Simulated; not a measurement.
## Nudged elastic band, with input and output: AlH$_{4}$O$_{2}$ (charge +1)

AlH$_{4}$O$_{2}$, charge +1, SMILES [OH][AlH][OH2+], computed with RKS BHLYP/cc-pVDZ.

One setting was made poor on purpose. It belongs to a series of runs on one base structure; here: band between the two ends. Figures and captions count atoms from 1; the log counts them from 0 in places.

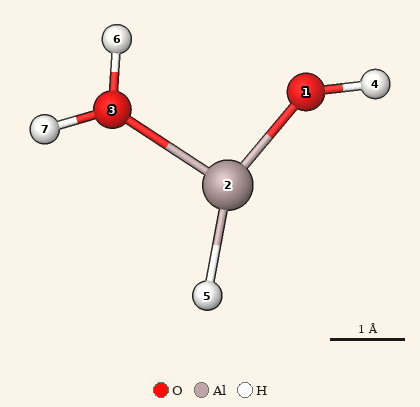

*The input geometry (ball-and-stick view, seen on its broad side; atoms are numbered from 1 in the order of the input). Sticks mark near contacts.*

### Input
```yaml
crystal:
  periodic: [false, false, false]
  atoms:
    - { symbol: O, position_ang: [-1.200057, -1.006601, -0.183723] }
    - { symbol: Al, position_ang: [-0.071923, 0.052433, -0.807645] }
    - { symbol: O, position_ang: [0.731905, 0.51119, 0.838272] }
    - { symbol: H, position_ang: [-1.897698, -1.558128, -0.529513] }
    - { symbol: H, position_ang: [0.572095, 0.776298, -2.006968] }
    - { symbol: H, position_ang: [0.404127, 0.113124, 1.657628] }
    - { symbol: H, position_ang: [1.461541, 1.111684, 1.031949] }
total_charge: 1
basis:
  gaussian: { orbitals: cc-pVDZ }
hamiltonian:
  xc: { name: BHLYP }
neb:
  order_check: false
  images: 5
  f_tol: 0.05
  max_iterations: 6
  initial_path: idpp
  final_atoms:
    - { symbol: O, position_ang: [-1.20106709, -1.00756707, -0.18325386] }
    - { symbol: Al, position_ang: [-0.07237882, 0.05183267, -0.8064143] }
    - { symbol: O, position_ang: [0.73243459, 0.51163403, 0.83851083] }
    - { symbol: H, position_ang: [-1.89807189, -1.55804931, -0.53196092] }
    - { symbol: H, position_ang: [0.57127002, 0.77535046, -2.00534348] }
    - { symbol: H, position_ang: [1.4623206, 1.11257813, 1.02998719] }
    - { symbol: H, position_ang: [0.40548258, 0.11422108, 1.65847454] }
```

Run on 1 thread of Intel Xeon (Sapphire Rapids), 10 GiB of memory available, shared host.

Command:
```bash
dft run input.yaml --threads 1 --pin off --max-ram 2048MiB --backend cpu --events-out ev --progress --plain --runs-dir out
```

### The program's output
```
Engine: dft, x86_64-unknown-linux-gnu
Functional definition: BHLYP
  parameter a = 0.5
  exchange = (1 - a)*b88_x + a*exact_x
  correlation = lyp_c
695 factors; integrals over basis functions are off by at most 3.3e-4 eV
mean field evaluation 1: about -10735.0157 eV, gradient 9.1e1 eV
mean field evaluation 2: about -10719.1067 eV, gradient 1.2e2 eV
mean field evaluation 4: about -10749.2655 eV, gradient 7.1e0 eV
mean field evaluation 8: about -10749.3469 eV, gradient 1.3e-2 eV
mean field -10749.34685744 eV, -395.0312108419 hartree, gradient 1.8e-5 eV, S^2 0.000000; 0 other end points of the search recorded, 0 dependent functions left out
the calculation of the forces begins
reference -10749.34700714 eV, -395.0312163433 hartree; 16, 16 occupied and 50, 50 virtual orbitals, 695 factors
695 factors; integrals over basis functions are off by at most 5.4e-4 eV
mean field evaluation 16: about -10719.0960 eV, gradient 1.2e2 eV
mean field -10749.34685947 eV, -395.0312109167 hartree, gradient 1.8e-5 eV, S^2 0.000000; 0 other end points of the search recorded, 0 dependent functions left out
[... from here on the field's lines of each further geometry are left out, up to the last ...]
NEB iter   1: max|band force component| = 5.394e-1 eV/Å  barrier→ = 0.3115 eV  barrier← = 0.3115 eV  Δτ_max = 0.0578 Å  (161 SCF iters)
NEB iter   2: max|band force component| = 2.617e-1 eV/Å  barrier→ = 0.2661 eV  barrier← = 0.2661 eV  CI = image 3  Δτ_max = 0.1062 Å  (115 SCF iters)
NEB iter   3: max|band force component| = 8.620e-2 eV/Å  barrier→ = 0.2428 eV  barrier← = 0.2428 eV  CI = image 3  Δτ_max = 0.0334 Å  (124 SCF iters)
the calculation of the forces begins
reference -10749.28113864 eV, -395.0287957207 hartree; 16, 16 occupied and 50, 50 virtual orbitals, 695 factors
695 factors; integrals over basis functions are off by at most 4.3e-4 eV
mean field -10749.10582896 eV, -395.0223532087 hartree, gradient 7.8e-6 eV, S^2 0.000000; 1 other end points of the search recorded, 0 dependent functions left out
the calculation of the forces begins
reference -10749.10597940 eV, -395.0223587374 hartree; 16, 16 occupied and 50, 50 virtual orbitals, 695 factors
NEB iter   4: max|band force component| = 3.992e-2 eV/Å  barrier→ = 0.2410 eV  barrier← = 0.2410 eV  CI = image 3  Δτ_max = 0.0000 Å  (236 SCF iters)
```

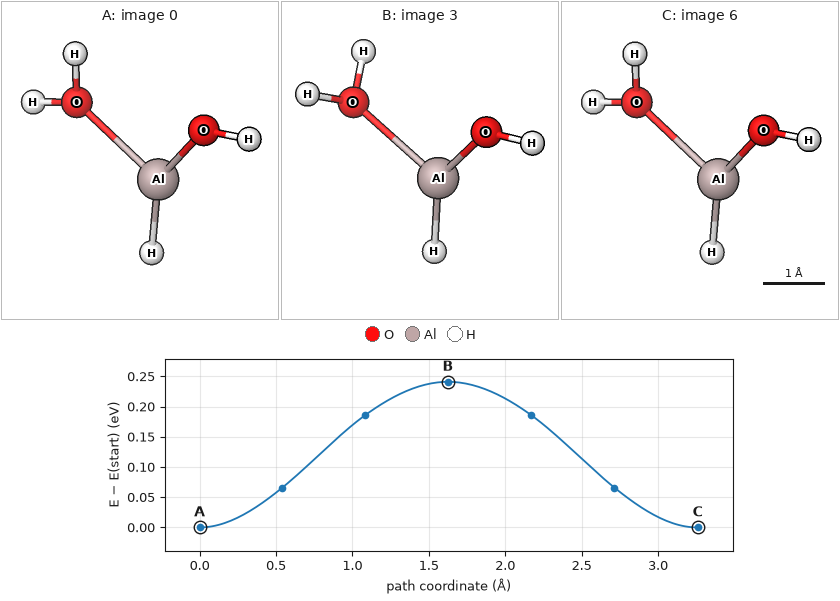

*Images of the last band (counted from 0; ball-and-stick, seen at a tilt) above the energy along the path; the line is a cubic interpolation that uses the forces.*

The highest image is number 3, 0.241 eV above the start and 0.241 eV above the end (the climbing image); start and end have the same energy. The path is 3.26 Å long. The band converged in 4 iterations.

```
Total energy: -10749.10597940 eV, -395.0223587374 hartree
Atom 0 at    -1.545944    -0.368142    -0.126279 Å, force    -0.014974     0.006110     0.032077 eV/Å
Atom 1 at    -0.049231    -0.065890    -0.794960 Å, force     0.014629    -0.027471    -0.021295 eV/Å
Atom 2 at     1.006205     0.302532     0.772978 Å, force     0.002650    -0.009609     0.039914 eV/Å
Atom 3 at    -2.411108    -0.604842    -0.452653 Å, force     0.001754     0.004211    -0.013627 eV/Å
Atom 4 at     0.799599     0.007553    -2.078913 Å, force     0.000533     0.016943     0.001323 eV/Å
Atom 5 at     1.269958    -0.390621     1.394331 Å, force     0.001121     0.007940    -0.015261 eV/Å
Atom 6 at     0.930511     1.119409     1.285495 Å, force    -0.005714     0.001876    -0.023131 eV/Å
Dipole moment:     0.439688     0.129522     0.268166 e Å
this run last wrote the band of iteration 4 to [file]
```

### The last band as extended XYZ (Å, eV, eV/Å)
```
7
Properties=species:S:1:pos:R:3:forces:R:3 image=0 energy=-10749.34686
O    -1.2001   -1.0066   -0.1837   -0.0139  -0.0120  -0.0006
Al   -0.0719    0.0524   -0.8076    0.0080   0.0078  -0.0068
O     0.7319    0.5112    0.8383    0.0005   0.0003   0.0011
H    -1.8977   -1.5581   -0.5295    0.0080   0.0066   0.0025
H     0.5721    0.7763   -2.0070   -0.0028  -0.0035   0.0077
H     0.4041    0.1131    1.6576    0.0021   0.0024  -0.0037
H     1.4615    1.1117    1.0319   -0.0018  -0.0015  -0.0004
7
Properties=species:S:1:pos:R:3:forces:R:3 image=1 energy=-10749.28090
O    -1.3475   -0.8207   -0.1587    0.0058  -0.0258   0.0306
Al   -0.0590    0.0180   -0.8036    0.0055  -0.0036  -0.0106
O     0.8540    0.4066    0.8162   -0.0393  -0.0076  -0.0042
H    -2.1338   -1.2479   -0.4896    0.0222  -0.0326  -0.0124
H     0.6824    0.5517   -2.0443   -0.0160   0.0612   0.0099
H     0.6836   -0.1198    1.6097   -0.1146   0.0452   0.0396
H     1.3203    1.2121    1.0703    0.1364  -0.0369  -0.0530
7
Properties=species:S:1:pos:R:3:forces:R:3 image=2 energy=-10749.16101
O    -1.4636   -0.6090   -0.1354   -0.0083  -0.0259   0.0328
Al   -0.0510   -0.0243   -0.7998    0.0094  -0.0112  -0.0199
O     0.9527    0.3466    0.7905   -0.0082  -0.0234   0.0339
H    -2.2974   -0.9377   -0.4633    0.0148  -0.0272  -0.0141
H     0.7536    0.2879   -2.0761   -0.0129   0.0639   0.0026
H     0.9797   -0.2852    1.5223   -0.1074   0.0070   0.0392
H     1.1260    1.2216    1.1618    0.1126   0.0168  -0.0745
7
Properties=species:S:1:pos:R:3:forces:R:3 image=3 energy=-10749.10583
O    -1.5459   -0.3681   -0.1263   -0.0150   0.0061   0.0321
Al   -0.0492   -0.0659   -0.7950    0.0146  -0.0275  -0.0213
O     1.0062    0.3025    0.7730    0.0027  -0.0096   0.0399
H    -2.4111   -0.6048   -0.4527    0.0018   0.0042  -0.0136
H     0.7996    0.0076   -2.0789    0.0005   0.0169   0.0013
H     1.2700   -0.3906    1.3943    0.0011   0.0079  -0.0153
H     0.9305    1.1194    1.2855   -0.0057   0.0019  -0.0231
7
Properties=species:S:1:pos:R:3:forces:R:3 image=4 energy=-10749.16101
O    -1.5923   -0.1045   -0.1443   -0.0078   0.0372   0.0209
Al   -0.0538   -0.1105   -0.7865    0.0058  -0.0204  -0.0071
O     0.9969    0.2334    0.7803   -0.0010  -0.0223   0.0101
H    -2.4768   -0.2321   -0.4796   -0.0020   0.0333  -0.0127
H     0.8326   -0.2756   -2.0363    0.0086  -0.0381   0.0115
H     1.5276   -0.4284    1.2433    0.1083   0.0467  -0.0603
H     0.7657    0.9177    1.4231   -0.1119  -0.0364   0.0376
7
Properties=species:S:1:pos:R:3:forces:R:3 image=5 energy=-10749.28099
O    -1.5825    0.1701   -0.1796    0.0005   0.0327   0.0169
Al   -0.0610   -0.1528   -0.7803    0.0064  -0.0055  -0.0054
O     0.9499    0.1035    0.8075   -0.0109  -0.0294  -0.0029
H    -2.4712    0.1809   -0.5268    0.0054   0.0388  -0.0063
H     0.8363   -0.5287   -1.9756    0.0032  -0.0520   0.0163
H     1.7159   -0.4009    1.1079    0.1012   0.0903  -0.0573
H     0.6126    0.6278    1.5469   -0.1058  -0.0750   0.0387
7
Properties=species:S:1:pos:R:3:forces:R:3 image=6 energy=-10749.34686
O    -1.2011   -1.0078   -0.1820   -0.0058  -0.0046  -0.0030
Al   -0.0728    0.0514   -0.8064   -0.0007  -0.0004  -0.0006
O     0.7329    0.5121    0.8378   -0.0023  -0.0013  -0.0050
H    -1.8983   -1.5585   -0.5300    0.0055   0.0042   0.0040
H     0.5701    0.7743   -2.0061    0.0014   0.0013  -0.0004
H     1.4628    1.1133    1.0285   -0.0035  -0.0037   0.0048
H     0.4064    0.1152    1.6582    0.0054   0.0047   0.0003
```

### Results in brief

| quantity | value |
| --- | --- |
| outcome | converged |
| highest image above the start | 0.241 eV |
| highest image above the end | 0.241 eV |
| wall time | 33 s |
| peak memory | 0.14 GiB |

### Notes

A deliberately poor setting: few iterations. Whether the highest image is a saddle point, and of what order, was not checked.
